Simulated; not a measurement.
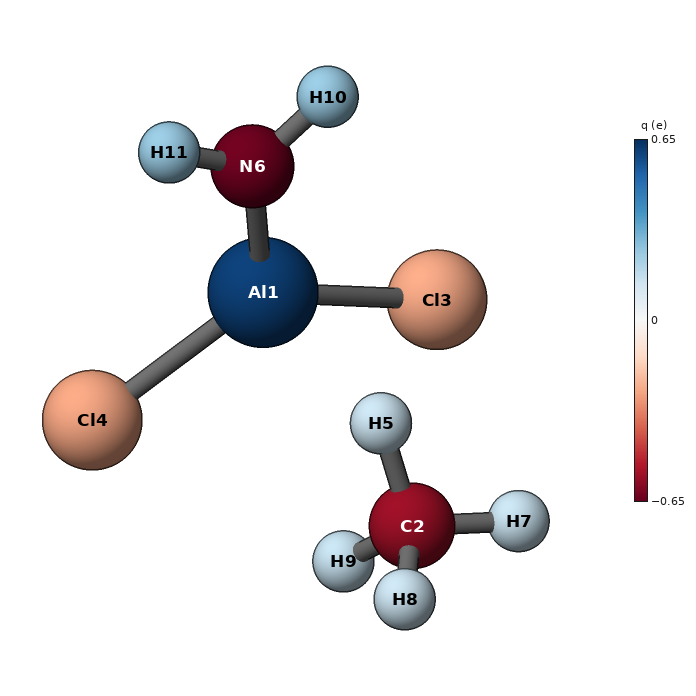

Atoms are coloured by their Mulliken charges. The geometry was computed by an optimisation with PBE0-D4/def2-TZVP. Method: RKS PBE0-D4/def2-TZVP.

Give the Mulliken charges atom by atom.

| atom | value (e) |
| --- | --- |
| Al1 | 0.61 |
| C2 | −0.56 |
| Cl3 | −0.25 |
| Cl4 | −0.25 |
| H5 | 0.15 |
| N6 | −0.63 |
| H7 | 0.15 |
| H8 | 0.15 |
| H9 | 0.16 |
| H10 | 0.25 |
| H11 | 0.25 |

Mulliken values depend strongly on the basis set and can even reverse the polarity of a bond.

Run time: the PBE0-D4/def2-TZVP run behind this (11 atoms in its input) needed 66 s on 8 threads of Arm Neoverse V1. The host was shared, and the program was a development build.
